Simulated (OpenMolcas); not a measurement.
# SiN2H5 (SMILES N[SiH]N): a chain of runs, part 2 of 4

OpenMolcas 26.06. Earlier steps stand in the parts before.

## Step 4: An energy scan at CASPT2(3,3)/ANO-RCC-VDZP (DKH2, RICD fitting, ipea shift 0.25 Eh, pt2 variant SS) (run 3)

The input, step3.input:

```
>>> COPY $CurrDir/step2.RasOrb $Project.RasOrb
>>> ForEach K in (1, 2, 3, 4, 5, 6, 7, 8, 9)
&GATEWAY
COORD=$CurrDir/point$K.xyz
BASIS=ANO-RCC-VDZP
GROUP=NoSym
RICD
&SEWARD
&RASSCF
FILEORB=$Project.RasOrb
SPIN=2
NACTEL=3 0 0
INACTIVE=15
RAS2=3
ORBLISTING=Nothing
&CASPT2
IMAGINARY=0.2
FROZEN=7
>>> EndDo
```

On the command line:

```console
$ export MOLCAS_MEM=1860
$ pymolcas step3.input > step3.log
```

Log:

```text
--- Start Module: gateway ---

                                              &GATEWAY

                       available to each process: 1.9 GB of memory, 1 thread

++    Symmetry information:
      ---------------------

                    Character Table for C1

                             E
                    a        1  x, y, xy, Rz, z, xz, Ry, yz, Rx, I
--

++    Basis set information:
      ----------------------

      Basis set label: N.ANO-RCC...3S2P1D.

      Electronic valence basis set:
      ------------------
      Associated Effective Charge   7.000000 au
      Associated Actual Charge      7.000000 au
      Nuclear Model: Point charge

      Shell  nPrim  nBasis  Cartesian Spherical Contaminant
         s      14       3        X
         p       9       2        X
         d       4       1                 X

      Basis set label: SI.ANO-RCC...4S3P1D.

      Electronic valence basis set:
      ------------------
      Associated Effective Charge  14.000000 au
      Associated Actual Charge     14.000000 au
      Nuclear Model: Point charge

      Shell  nPrim  nBasis  Cartesian Spherical Contaminant
         s      17       4        X
         p      12       3        X
         d       5       1                 X

      Basis set label: N.ANO-RCC...3S2P1D.

      Electronic valence basis set:
      ------------------
      Associated Effective Charge   7.000000 au
      Associated Actual Charge      7.000000 au
      Nuclear Model: Point charge

      Shell  nPrim  nBasis  Cartesian Spherical Contaminant
         s      14       3        X
         p       9       2        X
         d       4       1                 X

      Basis set label: H.ANO-RCC...2S1P.

      Electronic valence basis set:
      ------------------
      Associated Effective Charge   1.000000 au
      Associated Actual Charge      1.000000 au
      Nuclear Model: Point charge

      Shell  nPrim  nBasis  Cartesian Spherical Contaminant
         s       8       2        X
         p       4       1        X
--

++    Molecular structure info:
      -------------------------

                    ************************************************
                    **** Cartesian Coordinates / bohr, angstrom ****
                    ************************************************

     Center  Label                x              y              z                     x              y              z
        1      N1              -1.905139       1.321699      -1.211118             -1.008156       0.699413      -0.640896
        2      SI2              1.032818       1.241953       0.144950              0.546544       0.657213       0.076704
        3      N3               1.527549      -1.843025       1.044081              0.808344      -0.975287       0.552504
[... 4 lines of this table left out ...]
        8      H8               2.811429      -2.235899       2.394102              1.487744      -1.183187       1.266904

                    ***************************************
                    *    InterNuclear Distances / bohr    *
                    ***************************************

               1 N1            2 SI2           3 N3            4 H4            5 H5            6 H6
    1 N1       0.000000
    2 SI2      3.236800        0.000000
    3 N3       5.185050        3.251197        0.000000
    4 H4       1.905345        4.547117        5.623391        0.000000
    5 H5       1.898523        4.535031        6.937451        3.167600        0.000000
    6 H6       4.958380        2.558689        4.585023        5.900033        6.051383        0.000000
    7 H7       5.728917        4.518963        1.904716        6.054684        7.395930        6.341479
    8 H8       6.920991        4.507504        1.904010        7.328483        8.648096        5.012067

               7 H7            8 H8
    7 H7       0.000000
    8 H8       3.147743        0.000000

                    *******************************************
                    *    InterNuclear Distances / angstrom    *
                    *******************************************

               1 N1            2 SI2           3 N3            4 H4            5 H5            6 H6
    1 N1       0.000000
    2 SI2      1.712841        0.000000
    3 N3       2.743810        1.720460        0.000000
    4 H4       1.008265        2.406231        2.975770        0.000000
    5 H5       1.004655        2.399835        3.671141        1.676222        0.000000
    6 H6       2.623862        1.354000        2.426290        3.122163        3.202254        0.000000
    7 H7       3.031612        2.391332        1.007932        3.204001        3.913757        3.355766
    8 H8       3.662431        2.385268        1.007558        3.878066        4.576375        2.652272

               7 H7            8 H8
    7 H7       0.000000
    8 H8       1.665714        0.000000

                    **************************************
                    *    Valence Bond Angles / degree    *
                    **************************************
                          Atom centers                 Phi
                      4 H4       1 N1       5 H5       112.76
                      7 H7       3 N3       8 H8       111.47
--

            Nuclear Potential Energy            111.72715267 au

--- Stop Module: gateway /rc=_RC_ALL_IS_WELL_ ---
--- Module gateway spent 1 second ---

--- Start Module: seward ---

                                              &SEWARD

                       available to each process: 1.9 GB of memory, 1 thread

[... 131 lines left out ...]
      Convergence after 15 iterations
[... 12 lines left out ...]
      conf/sym  111     Coeff  Weight
[... 14 lines left out ...]
      RASSCF energy for state  1                   -401.47249855
[... 42 lines left out ...]
      Dipole Moment (debye):
[... 122 lines left out ...]
      Imaginary shift                            0.20
[... 50 lines left out ...]
      Total energy:            -401.9105580554
[... 291 lines left out ...]
                                         RASSCF iterations: Energy and convergence statistics
[... 21 lines left out ...]
      energy=    -401.482465
[... 11 lines left out ...]
++    Final optimization conditions:
[... 17 lines left out ...]
      Von Neumann Entropy (Root   1) =  0.57257
[... 109 lines left out ...]
 ###    WARNING: User changed nr of frozen orbitals.                         ###
[... 88 lines left out ...]
      Reference energy:        -401.4824650700
[... 227 lines left out ...]
      Nuclear repulsion energy =  110.43583046
[... 88 lines left out ...]
      printout of CI-coefficients larger than  0.05 for root  1
[... 9 lines left out ...]
      *                                                    Final results                                                     *
[... 19 lines left out ...]
::    RASSCF root number  1 Total energy:   -401.47814202
[... 98 lines left out ...]
      Spin density orbitals for root   1 are written to the SPDORB.1 file
[... 98 lines left out ...]
  FINAL CASPT2 RESULT:
[... 27 lines left out ...]
::    CASPT2 Root  1     Total energy:   -401.91506753
[... 288 lines left out ...]
      Note: transformation to natural orbitals
[... 10 lines left out ...]
      Natural orbitals and occupation numbers for root  1
[... 20 lines left out ...]
      Final state energy(ies):
[... 101 lines left out ...]
      Natural orbitals for root   1 are written to the RASORB.1 file
[... 72 lines left out ...]
 Compute H0 matrices for state    1
[... 33 lines left out ...]
      Reference weight:           0.87414
[... 299 lines left out ...]
      Convergence after 12 iterations
[... 12 lines left out ...]
      conf/sym  111     Coeff  Weight
[... 18 lines left out ...]
      RASSCF energy for state  1                   -401.43327599
[... 42 lines left out ...]
      Dipole Moment (debye):
[... 123 lines left out ...]
      Imaginary shift                            0.20
[... 49 lines left out ...]
      Total energy:            -401.8701692596
[... 291 lines left out ...]
                                         RASSCF iterations: Energy and convergence statistics
[... 21 lines left out ...]
      energy=    -401.410711
[... 13 lines left out ...]
++    Final optimization conditions:
[... 17 lines left out ...]
      Von Neumann Entropy (Root   1) =  0.82118
[... 109 lines left out ...]
 ###    WARNING: User changed nr of frozen orbitals.                         ###
[... 87 lines left out ...]
      Reference energy:        -401.4107114819
[... 227 lines left out ...]
      Nuclear repulsion energy =  107.45926710
[... 88 lines left out ...]
      printout of CI-coefficients larger than  0.05 for root  1
[... 10 lines left out ...]
      *                                                    Final results                                                     *
[... 19 lines left out ...]
::    RASSCF root number  1 Total energy:   -401.40627805
[... 99 lines left out ...]
      Spin density orbitals for root   1 are written to the SPDORB.1 file
[... 97 lines left out ...]
  FINAL CASPT2 RESULT:
[... 26 lines left out ...]
::    CASPT2 Root  1     Total energy:   -401.84084725
[... 287 lines left out ...]
      Note: transformation to natural orbitals
[... 8 lines left out ...]
      Natural orbitals and occupation numbers for root  1
[... 20 lines left out ...]
      Final state energy(ies):
[... 101 lines left out ...]
      Natural orbitals for root   1 are written to the RASORB.1 file
[... 72 lines left out ...]
 Compute H0 matrices for state    1
[... 33 lines left out ...]
      Reference weight:           0.87402
[... 301 lines left out ...]
      Convergence after  7 iterations
[... 12 lines left out ...]
      conf/sym  111     Coeff  Weight
[... 14 lines left out ...]
      RASSCF energy for state  1                   -401.40793673
[... 42 lines left out ...]
      Dipole Moment (debye):
[... 41 lines left out ...]
      Total       -0.7447   0.6042  -0.7527   0.2189   0.2303  -0.0005   0.2175   0.2269
--

      Natural Bond Order analysis for root number:  1

++    Natural Bond Order analysis
      ---------------------------
      Based on LoProp computed density
      -------------------------------------------------------------------------------------
      Atom A       Atom B       Bond Order
        N1           SI2            0.788
      -------------------------------------------------------------------------------------
      NBO located      1.576 electrons involved in    1 bonds.
      NBO located      0.995 non-bonded electrons on atom N1
      NBO located      1.007 non-bonded electrons on atom SI2
      NBO located      0.994 non-bonded electrons on atom SI2
      NBO located      1.000 non-bonded electrons on atom SI2
      NBO located      0.999 non-bonded electrons on atom SI2
      NBO located      0.998 non-bonded electrons on atom SI2
      NBO located      1.003 non-bonded electrons on atom N3
      NBO located      0.970 non-bonded electrons on atom N3
      The remaining    9.229 electrons are to be considered as diffuse
--

--

      Average orbitals are written to the RASORB file
      Natural orbitals for root   1 are written to the RASORB.1 file
      Spin density orbitals for root   1 are written to the SPDORB.1 file

--- Stop Module: rasscf /rc=_RC_ALL_IS_WELL_ ---
--- Module rasscf spent 1 second ---

--- Start Module: caspt2 ---

                                              &CASPT2

                       available to each process: 1.9 GB of memory, 1 thread

 ###############################################################################
 ###    WARNING: User changed nr of frozen orbitals.                         ###
 ###############################################################################

++    Wave function specifications:
      -----------------------------

      Number of closed shell electrons          16
      Number of electrons in active shells       3
      Max number of holes in RAS1 space          0
      Max number of electrons in RAS3 space      0
      Number of inactive orbitals                8
      Number of active orbitals                  3
      Number of secondary orbitals              53
      Spin quantum number                      0.5
      State symmetry                             1
      Number of CSFs                             8
      Number of CASSCF root(s) available         1
      CASPT2 state passed to geometry opt.       1
      A file JOBMIX will be created
      This is a CASSCF or RASSCF reference function
--

++    Orbital specifications:
      -----------------------

      Symmetry species                           1
                                                 a
      Frozen orbitals                            7
      Inactive orbitals                          8
      Active orbitals                            3
      Secondary orbitals                        53
      Deleted orbitals                           0
      Number of basis functions                 71
--

++    CASPT2 specifications:
      ----------------------

      Type of calculation                        SS-CASPT2
      Fock operator                              state-specific
      IPEA shift                                 0.25
      Real shift                                 0.00
      Imaginary shift                            0.20
      The input orbitals will be transformed to quasi-canonical
--

--------------------------------------------------------------------------------
 Estimated memory requirements:
  POLY3 :                   250248
  RHS:                      369416
  SIGMA :                   387376
  PRPCTL:                        0
 Available workspace:    232486968

++ CASPT2 computation for group   1

********************************************************************************
 Multi-State initialization phase begins for group   1
--------------------------------------------------------------------------------
********************************************************************************
 Compute H0 matrices for state    1
--------------------------------------------------------------------------------
--------------------------------------------------------------------------------
 H0 matrices have been computed.

********************************************************************************
  CASPT2 EQUATION SOLUTION
--------------------------------------------------------------------------------

  Total nr of CASPT2 parameters:
   Before reduction:      189991
   After  reduction:      183644

 Variance of |WF0>:       1.5159898616

 The contributions to the second order correlation energy in atomic units.
-----------------------------------------------------------------------------------------------------------------------------
  IT.      VJTU        VJTI        ATVX        AIVX        VJAI        BVAT        BJAT        BJAI        TOTAL       RNORM
-----------------------------------------------------------------------------------------------------------------------------
   1    -0.000001   -0.000363   -0.000029   -0.004441   -0.011859   -0.009445   -0.020994   -0.382924   -0.430057    0.003983
   2    -0.000001   -0.000381   -0.000030   -0.004511   -0.011953   -0.009540   -0.021036   -0.383089   -0.430542    0.000678
   3    -0.000001   -0.000383   -0.000030   -0.004509   -0.011949   -0.009538   -0.021024   -0.383070   -0.430503    0.000140
   4    -0.000001   -0.000383   -0.000030   -0.004508   -0.011946   -0.009535   -0.021023   -0.383064   -0.430491    0.000026
   5    -0.000001   -0.000383   -0.000030   -0.004508   -0.011946   -0.009535   -0.021023   -0.383064   -0.430492    0.000005
-----------------------------------------------------------------------------------------------------------------------------

  FINAL CASPT2 RESULT:

      Reference energy:        -401.4079367296
      E2 (Non-variational):      -0.4304923859
      Shift correction:          -0.0022389975
      E2 (Variational):          -0.4327313834
      Total energy:            -401.8406681130
      Residual norm:              0.0000006708
      Reference weight:           0.87421

      Contributions to the CASPT2 correlation energy
      Active & Virtual Only:         -0.0095653241
      One Inactive Excited:          -0.0255328244
      Two Inactive Excited:          -0.3953942374

++ Denominators, etc.
--------------------------------------------------------------------------------------------------------------
 Report on small energy denominators, large coefficients, and large energy contributions.
CASE  SYMM ACTIVE-MIX  NON-ACTIVE INDICES          DENOMINATOR     RHS VALUE       COEFFICIENT     CONTRIBUTION
VJTU     1  Mu1.0001  In1.015                       0.29348970      0.00000306      0.00005785      0.00000000
BVATP    1  Mu1.0002  Se1.023 Se1.023               1.19170996      0.04068138     -0.03338797     -0.00135827
--

   (Skipping property calculation,
    use PROP keyword to activate)
--

  Total CASPT2 energies:
::    CASPT2 Root  1     Total energy:   -401.84066811

  A NEW JOBIPH FILE NAMED 'JOBMIX' IS PREPARED.
********************************************************************************
--- Stop Module: caspt2 /rc=_RC_ALL_IS_WELL_ ---

>>> END FOREACH

.##################.
.# Happy landing! #.
.##################.

    Timing: Wall=72.81 User=63.56 System=6.73
```

Wall time 74 s (1 thread of Intel Xeon Platinum 8259CL at 2.50GHz (Skylake/Cascade Lake), shared host); peak memory 0.084 GiB.

The scan, from its lowest point:

```tsv
H6–Si2 (Å)	energy (kJ/mol)
1.354	24.3
1.504	0.0
1.655	12.5
1.880	59.9
2.181	130.4
2.557	188.6
3.008	207.4
3.610	207.8
4.513	207.8
```

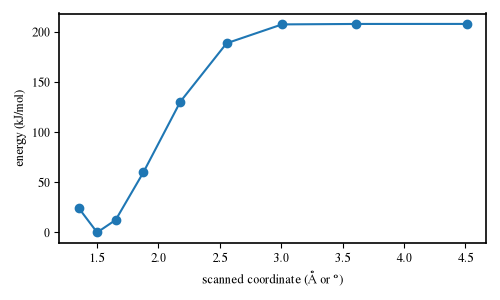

Energy along the scan.

[end of part 2 of 4]
